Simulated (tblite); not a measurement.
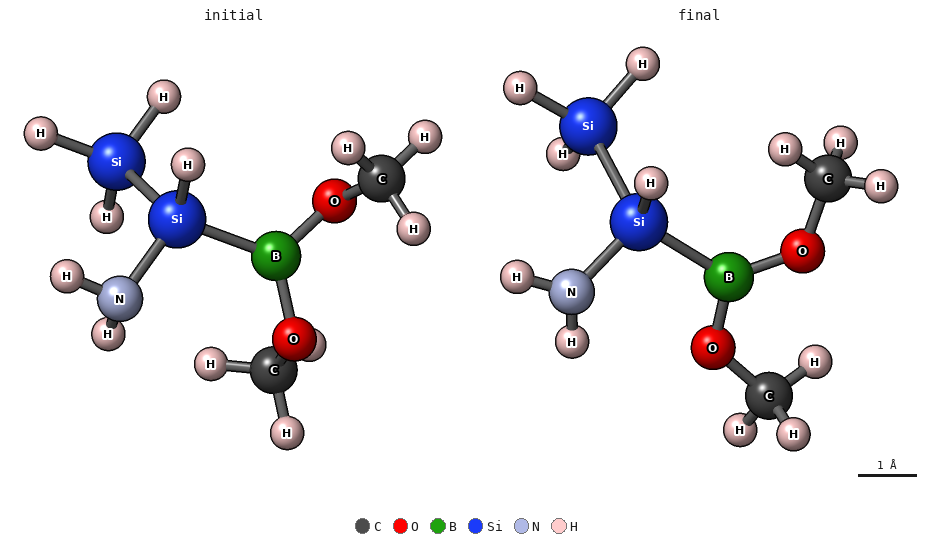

The structure of C2H12BNO2Si2 before (left) and after (right) a relaxation, at one scale.

The picture is a ball-and-stick view, seen at a tilt.

The calculation used tblite 0.8.0, GFN2-xTB geometry optimisation, gas phase. 

Question: Describe what moved and what it gained.

Answer: The energy falls by 45.6 kcal/mol in 210 geometry steps. The atom that moves furthest after the best rigid fit is an H atom (1.66 Å). Largest moves by element: H 1.66 Å, O 1.02 Å, Si 0.71 Å, C 0.68 Å, B 0.44 Å, N 0.30 Å. Some distances before and after: B–O 1.478 → 1.354 Å, Si–Si 2.237 → 2.331 Å, N–Si 1.791 → 1.734 Å, H–N 1.047 → 1.007 Å. Bond angles that change, for instance: B–O–C 107.7° → 124.9°, C–O–B 108.6° → 123.8°, Si–N–H 107.2° → 120.3°. Among other motions, groups turn about B–O by about 90°, C–O by about 90°, B–O by about 90°. The run took 1.5 s on 1 thread of Arm Neoverse V2, with other jobs on the host.
